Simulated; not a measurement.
**CH5BrN: one change and its effect**

System: CH5BrN, charge −1.
Method of run A: RKS PBE0-D4/def2-TZVPD.

Text and figures count atoms from 1; the logs count them from 0 in places.

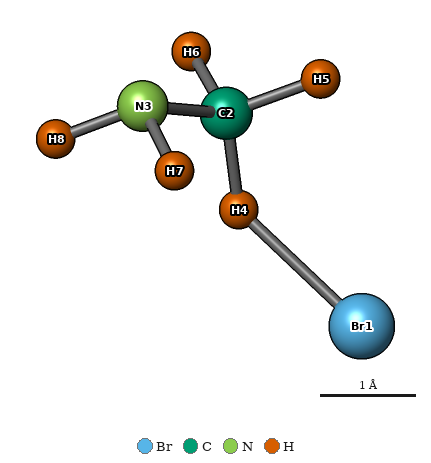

Fig. 1: The input geometry (ball-and-stick view, seen at a tilt; atoms are numbered from 1 in the order of the input). Bond lengths as drawn: Br–H 1.80 Å, C–H 1.09 to 1.10 Å, C–N 1.45 Å and H–N 1.01 to 1.03 Å.

## Input file, run A
```yaml
crystal:
  periodic: [false, false, false]
  atoms:
    - { symbol: Br, position_ang: [-1.744353, -0.108657, -1.97717] }
    - { symbol: C, position_ang: [-0.558463, 0.634615, 0.29061] }
    - { symbol: "N", position_ang: [0.676228, -0.063061, 0.602616] }
    - { symbol: H, position_ang: [-1.304698, 0.024263, -0.239603] }
    - { symbol: H, position_ang: [-0.335763, 1.49248, -0.350049] }
    - { symbol: H, position_ang: [-1.017722, 1.02438, 1.206751] }
    - { symbol: H, position_ang: [1.02767, -0.478831, -0.267158] }
    - { symbol: H, position_ang: [0.463105, -0.863217, 1.187946] }
total_charge: -1
basis:
  gaussian: { orbitals: def2-TZVPD }
hamiltonian:
  xc: pbe0
  dispersion: d4
output:
  forces: true
```

Command:
```bash
dft run input.yaml --threads 1 --pin off --max-ram 2560MiB --backend cpu --events-out ev --progress --plain --runs-dir out
```

Hardware: 1 thread of Intel Xeon @ 2.70GHz, 189 GiB of memory available, shared host.

## Output (run A)
```
Engine: dft, x86_64-unknown-linux-gnu
Functional definition: PBE0
  parameter a = 0.25
  parameter kappa = 0.804
  parameter beta = 0.06672455060314922
  exchange = (1 - a)*pbe_x(kappa = kappa, mu = beta*pi^2/3) + a*exact_x
  correlation = pbe_c(beta = beta)
1080 factors; their error is unknown
mean field evaluation 1: about -72643.0667 eV, gradient 3.2e1 eV
mean field evaluation 2: about -72642.0314 eV, gradient 3.8e1 eV
mean field evaluation 4: about -72645.2196 eV, gradient 1.3e0 eV
mean field evaluation 8: about -72645.5306 eV, gradient 1.1e-1 eV
mean field evaluation 16: about -72645.5307 eV, gradient 4.0e-5 eV
mean field -72645.53065856 eV, -2669.6740107929 hartree, gradient 4.0e-5 eV, S^2 0.000000; 0 other end points of the search recorded, 0 dependent functions left out
the calculation of the forces begins
reference -72645.53069988 eV, -2669.6740123114 hartree; 27, 27 occupied and 149, 149 virtual orbitals, 1080 factors
Total energy: -72645.63864209 eV, -2669.6779791143 hartree
Atom 0 at    -1.744353    -0.108657    -1.977170 Å, force    -1.590992    -1.017304    -4.130468 eV/Å
Atom 1 at    -0.558463     0.634615     0.290610 Å, force     0.257015     0.678178     1.844616 eV/Å
Atom 2 at     0.676228    -0.063061     0.602616 Å, force     0.716408    -0.363880    -0.108152 eV/Å
Atom 3 at    -1.304698     0.024263    -0.239603 Å, force     0.729224     0.502687     1.651635 eV/Å
Atom 4 at    -0.335763     1.492480    -0.350049 Å, force    -0.077619    -0.122779     0.061790 eV/Å
Atom 5 at    -1.017722     1.024380     1.206751 Å, force     0.213518     0.169521     0.400879 eV/Å
Atom 6 at     1.027670    -0.478831    -0.267158 Å, force    -0.217627     0.190783     0.242920 eV/Å
Atom 7 at     0.463105    -0.863217     1.187946 Å, force    -0.029928    -0.037206     0.036780 eV/Å
Dipole moment:     0.202340    -0.102054     0.422504 e Å
```

The input of run B differs as follows (lines with − go, lines with + come):
```diff
-    - { symbol: Br, position_ang: [-1.744353, -0.108657, -1.97717] }
+    - { symbol: Br, position_ang: [3.639271, -1.429502, 0.326757] }
```

Predict how the results change.

With the same method and basis, run B lies 25.7 kcal/mol lower. The largest force goes from 4.542 to 0.899 eV/Å.

## Output (run B)
```
Engine: dft, x86_64-unknown-linux-gnu
Functional definition: PBE0
  parameter a = 0.25
  parameter kappa = 0.804
  parameter beta = 0.06672455060314922
  exchange = (1 - a)*pbe_x(kappa = kappa, mu = beta*pi^2/3) + a*exact_x
  correlation = pbe_c(beta = beta)
1080 factors; their error is unknown
mean field evaluation 1: about -72644.4441 eV, gradient 2.9e1 eV
mean field evaluation 2: about -72643.8552 eV, gradient 3.4e1 eV
mean field evaluation 4: about -72646.3577 eV, gradient 1.3e0 eV
mean field evaluation 8: about -72646.6699 eV, gradient 9.9e-2 eV
mean field evaluation 16: about -72646.6699 eV, gradient 3.5e-5 eV
mean field -72646.66987285 eV, -2669.7158761458 hartree, gradient 3.5e-5 eV, S^2 0.000000; 0 other end points of the search recorded, 0 dependent functions left out
the calculation of the forces begins
reference -72646.66991287 eV, -2669.7158776164 hartree; 27, 27 occupied and 149, 149 virtual orbitals, 1080 factors
Total energy: -72646.75273329 eV, -2669.7189212109 hartree
Atom 0 at     3.639271    -1.429502     0.326757 Å, force     0.165685    -0.225449    -0.112248 eV/Å
Atom 1 at    -0.558463     0.634615     0.290610 Å, force     0.020752    -0.012457     0.042082 eV/Å
Atom 2 at     0.676228    -0.063061     0.602616 Å, force    -0.655575    -0.061732    -0.611930 eV/Å
Atom 3 at    -1.304698     0.024263    -0.239603 Å, force    -0.235176     0.028092     0.005802 eV/Å
Atom 4 at    -0.335763     1.492480    -0.350049 Å, force    -0.003264     0.067173     0.005404 eV/Å
Atom 5 at    -1.017722     1.024380     1.206751 Å, force    -0.019654    -0.021578    -0.060308 eV/Å
Atom 6 at     1.027670    -0.478831    -0.267158 Å, force     0.455010     0.216020     0.630397 eV/Å
Atom 7 at     0.463105    -0.863217     1.187946 Å, force     0.272221     0.009931     0.100800 eV/Å
Dipole moment:    -1.171247     0.328847    -0.053893 e Å
```

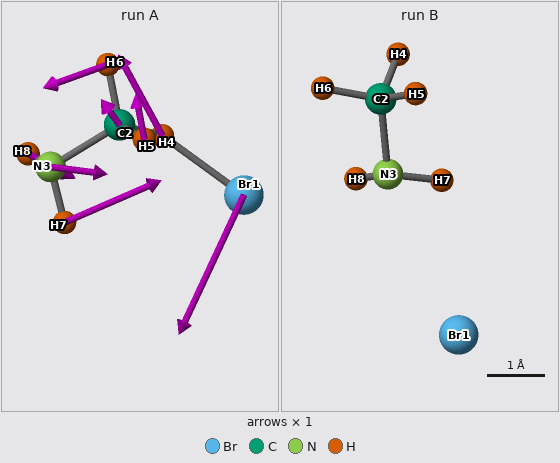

Fig. 2: The two input geometries at one scale (ball-and-stick view, seen at a tilt). The pink arrows on the first give the shifts of the atoms after the best rigid fit, at true length. Br1 moves most after the best rigid fit: 2.80 Å. Largest moves by element: Br 2.80 Å, H 1.93 Å, N 1.04 Å, C 0.61 Å. Among the contacts that change: Br1–H4 1.797 → 5.184 Å.

## The two runs side by side

| quantity | run A | run B |
| --- | --- | --- |
| outcome | converged | converged |
| total energy (hartree) | −2669.677979 | −2669.718921 |
| largest force (eV/Å) | 4.542 | 0.899 |
| basis functions | 176 | 176 |
| wall time (shared host) | 7.4 s | 9.1 s |
